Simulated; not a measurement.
A series of calculations on CH₁₀BClSi₃

## 1. Relaxation

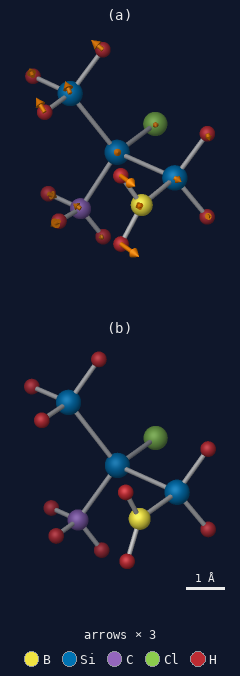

The structure of CH10BClSi3 before (top) and after (bottom) a relaxation, at one scale. The orange arrows give the displacements, 3 times their true length.

A ball-and-stick model, seen from a free direction.

The run was meant to prepare an end point of a later path (hydrogen shift) calculation, from a guessed geometry; whether the relaxed structure still is that end point isn't judged here.

The calculation used RKS PBE-D4/STO-3G.

Input file:
```yaml
crystal:
  periodic: [false, false, false]
  atoms:
    - { symbol: B, position_ang: [1.0934, -2.3394, -0.1907] }
    - { symbol: Si, position_ang: [1.5227, -0.6804, 0.7512] }
    - { symbol: Si, position_ang: [0.0151, 0.9198, 0.2461] }
    - { symbol: C, position_ang: [0.1415, 1.2462, -1.5823] }
    - { symbol: Si, position_ang: [-1.9857, 0.2363, 0.8586] }
    - { symbol: Cl, position_ang: [0.5451, 2.6906, 1.2821] }
    - { symbol: H, position_ang: [1.2639, -2.3118, -1.3636] }
    - { symbol: H, position_ang: [0.135, -2.8692, 0.1714] }
    - { symbol: H, position_ang: [1.5077, -0.917, 2.2416] }
    - { symbol: H, position_ang: [2.8719, -0.2418, 0.3656] }
    - { symbol: H, position_ang: [-0.2093, 0.3032, -2.0958] }
    - { symbol: H, position_ang: [1.1009, 1.571, -1.8692] }
    - { symbol: H, position_ang: [-0.7175, 2.0548, -1.8404] }
    - { symbol: H, position_ang: [-2.3475, -0.9839, 0.1763] }
    - { symbol: H, position_ang: [-2.9694, 1.2728, 0.55] }
    - { symbol: H, position_ang: [-1.9907, 0.0263, 2.3431] }
basis:
  gaussian: { orbitals: STO-3G }
hamiltonian:
  xc: pbe
  dispersion: d4
relax:
  f_tol: 0.02
  max_steps: 50
output:
  orbitals: {}
```

Command:
```bash
dft run input.yaml --threads 1 --pin off --max-ram 2048MiB --backend cpu --events-out ev --progress --plain --runs-dir out
```

> Describe what moved and what it gained.

Over 8 accepted moves (9 points after the start) the energy falls by 83.3 kJ/mol. Largest force component: 5.4 eV/Å at the start, 0.0039 eV/Å at the end. The line search rejected the trial step at point 8 of the run, counted from 0. The atom that moves furthest after the best rigid fit is H7 (0.25 Å). By element the largest moves are H 0.25 Å, Si 0.13 Å, C 0.08 Å, B 0.07 Å, Cl 0.04 Å. Some distances before and after: C4–H13 1.208 → 1.103 Å, Si3–Si5 2.201 → 2.269 Å, Si2–H9 1.509 → 1.457 Å, C4–H12 1.053 → 1.103 Å. Among the angles between lasting bonds that change: H11–C4–H12 114.6° → 107.9°, Si2–B1–H7 115.2° → 121.5°, Si2–B1–H8 114.9° → 121.2°.

Limits of the set-up: STO-3G is a minimal basis, so the numbers are rough.

## 2. Relaxation

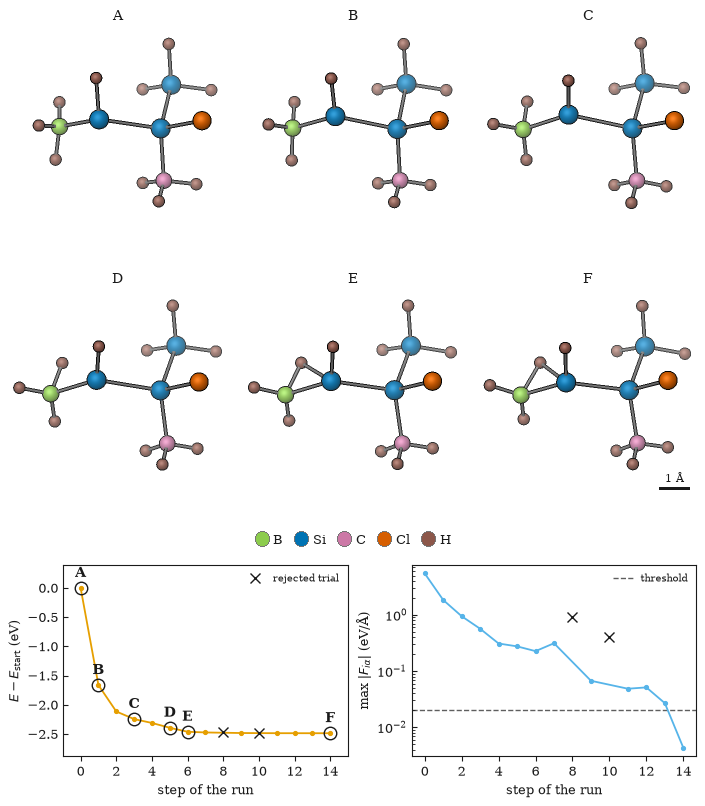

Frames of a relaxation of CH10BClSi3, marked on the history of the run. Style: ball-and-stick. Shown at a tilt.

The run was meant to prepare an end point of a later path (hydrogen shift) calculation, from a guessed geometry; whether the relaxed structure still is that end point isn't judged here.

All numbers below come from an electronic-structure code, RKS PBE-D4/STO-3G.

Input
```yaml
crystal:
  periodic: [false, false, false]
  atoms:
    - { symbol: B, position_ang: [1.0934, -2.3394, -0.1907] }
    - { symbol: Si, position_ang: [1.5227, -0.6804, 0.7512] }
    - { symbol: Si, position_ang: [0.0151, 0.9198, 0.2461] }
    - { symbol: C, position_ang: [0.1415, 1.2462, -1.5823] }
    - { symbol: Si, position_ang: [-1.9857, 0.2363, 0.8586] }
    - { symbol: Cl, position_ang: [0.5451, 2.6906, 1.2821] }
    - { symbol: H, position_ang: [1.2639, -2.3118, -1.3636] }
    - { symbol: H, position_ang: [0.135, -2.8692, 0.1714] }
    - { symbol: H, position_ang: [1.5077, -0.917, 2.2416] }
    - { symbol: H, position_ang: [2.15744, -2.60494, 0.21699] }
    - { symbol: H, position_ang: [-0.2093, 0.3032, -2.0958] }
    - { symbol: H, position_ang: [1.1009, 1.571, -1.8692] }
    - { symbol: H, position_ang: [-0.7175, 2.0548, -1.8404] }
    - { symbol: H, position_ang: [-2.3475, -0.9839, 0.1763] }
    - { symbol: H, position_ang: [-2.9694, 1.2728, 0.55] }
    - { symbol: H, position_ang: [-1.9907, 0.0263, 2.3431] }
basis:
  gaussian: { orbitals: STO-3G }
hamiltonian:
  xc: pbe
  dispersion: d4
relax:
  f_tol: 0.02
  max_steps: 50
output:
  orbitals: {}
```

Run as
```bash
dft run input.yaml --threads 1 --pin off --max-ram 2048MiB --backend cpu --events-out ev --progress --plain --runs-dir out
```

Describe the path.

Answer. The atom that moves furthest after the best rigid fit is H8 (0.79 Å). Largest moves by element: H 0.79 Å, B 0.45 Å, Si 0.19 Å, Cl 0.18 Å, C 0.13 Å. Some distances before and after: Si2–H8 2.656 → 1.785 Å, B1–H8 1.153 → 1.336 Å, C4–H13 1.208 → 1.103 Å, B1–Si2 1.955 → 1.871 Å. Among the angles between lasting bonds that change: Si2–B1–H8 114.9° → 65.2°, Si2–B1–H10 79.9° → 118.7°, H7–B1–H10 102.7° → 120.8°. The energy falls by 2.485 eV in 12 accepted moves (14 points after the start). Largest force component: 5.5 eV/Å at the start, 0.0043 eV/Å at the end. The line search rejected the trial steps at points 8, 10 of the run, counted from 0. The run took 78 s on 1 thread of AMD EPYC 7R43 64-Core Processor (Zen 3), on a shared host, peak memory 0.18 GiB. From step 0 to 1: Si2 moves most (0.19 Å), energy −1.662 eV. From step 1 to 3: H10 moves most (0.37 Å), energy −0.581 eV. From step 3 to 5: H8 moves most (0.31 Å), energy −0.148 eV. From step 5 to 6: H8 moves most (0.20 Å), energy −0.068 eV. From step 6 to 14: H8 moves most (0.16 Å), energy −0.025 eV.

| step | E − E(0), eV | largest force component, eV/Å | note |
| --- | --- | --- | --- |
| 0 | 0.0000 | 5.4762 |  |
| 1 | -1.6622 | 1.8461 |  |
| 2 | -2.1128 | 0.9483 |  |
| 3 | -2.2430 | 0.5670 |  |
| 4 | -2.3090 | 0.3097 |  |
| 5 | -2.3914 | 0.2754 |  |
| 6 | -2.4595 | 0.2264 |  |
| 7 | -2.4715 | 0.3130 |  |
| 8 | -2.4666 | 0.9181 | rejected |
| 9 | -2.4814 | 0.0672 |  |
| 10 | -2.4751 | 0.4099 | rejected |
| 11 | -2.4843 | 0.0485 |  |
| 12 | -2.4844 | 0.0512 |  |
| 13 | -2.4848 | 0.0268 |  |
| 14 | -2.4849 | 0.0043 |  |

Limits of the set-up: STO-3G is a minimal basis, so the numbers are rough.

## 3. Path

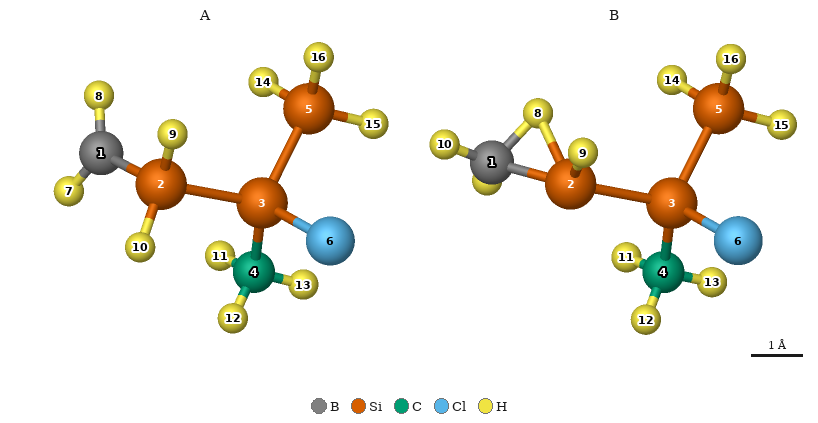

The two relaxed end points of a path for CH10BClSi3. Style: ball-and-stick. Shown at a tilt.

The calculation used RKS PBE-D4/STO-3G.

Settings: 5 movable images; climbing image; force threshold 0.05 eV/Å; iteration limit 36.

Start:
```xyz
16

B     1.0644   -2.2975   -0.2450
Si    1.5898   -0.7205    0.7599
Si    0.0176    0.8554    0.2556
C     0.0635    1.2740   -1.5864
Si   -2.0807    0.3017    0.9162
Cl    0.5651    2.6549    1.2689
H     1.4481   -2.4839   -1.3457
H     0.2784   -3.0651    0.1874
H     1.5602   -0.9188    2.2027
H     2.8918   -0.1872    0.3842
H    -0.2321    0.3961   -2.1875
H     1.0751    1.5773   -1.9037
H    -0.6285    2.0989   -1.8254
H    -2.4813   -0.9190    0.2305
H    -3.0288    1.3534    0.5832
H    -2.1253    0.0579    2.3492
```

End:
```xyz
16

B     1.7816   -2.1335   -0.1904
Si    1.5724   -0.5107    0.7177
Si   -0.0973    0.9727    0.2283
C    -0.0446    1.4524   -1.5961
Si   -2.1613    0.2472    0.8403
Cl    0.3366    2.7491    1.3304
H     1.3738   -2.2199   -1.2841
H     0.7360   -2.0861    0.6397
H     1.8683   -0.4435    2.1550
H     2.5402   -2.9197    0.2312
H    -0.1862    0.5561   -2.2253
H     0.9238    1.9062   -1.8650
H    -0.8405    2.1747   -1.8435
H    -2.4389   -1.0091    0.1594
H    -3.1759    1.2219    0.4706
H    -2.2111    0.0198    2.2758
```

Q: Predict the minimum-energy path and its barrier.

A: Forward barrier 16.2 kcal/mol, backward barrier 5.4 kcal/mol, with image 4 at the top; the reaction energy is +10.7 kcal/mol. A hydrogen atom shifts from one atom to another. Breaking: Si2–H10 (1.46 → 2.46 at the top → 2.64 Å). Forming: B1–H10 (2.86 → 1.19 at the top → 1.17 Å). The band converged in 15 iterations. The largest component of the band force went from 7.8 to 0.042 eV/Å. The climbing image converged on the top of the path. Its vibrational analysis gives one imaginary mode (181i cm⁻¹), as a transition state must have.

Energies of the converged images:

```json
{"image": "0", "path (Å)": "0.00", "E (kcal/mol)": "0.0"}
{"image": "1", "path (Å)": "1.09", "E (kcal/mol)": "0.9"}
{"image": "2", "path (Å)": "2.19", "E (kcal/mol)": "6.1"}
{"image": "3", "path (Å)": "3.28", "E (kcal/mol)": "12.7"}
{"image": "4", "path (Å)": "4.37", "E (kcal/mol)": "16.2"}
{"image": "5", "path (Å)": "5.36", "E (kcal/mol)": "13.3"}
{"image": "6", "path (Å)": "6.35", "E (kcal/mol)": "10.7"}
```

The geometry at the top of the path:

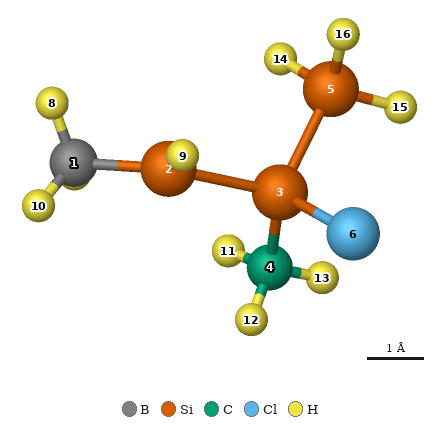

Limits of the set-up: STO-3G is a minimal basis, so the numbers are rough.
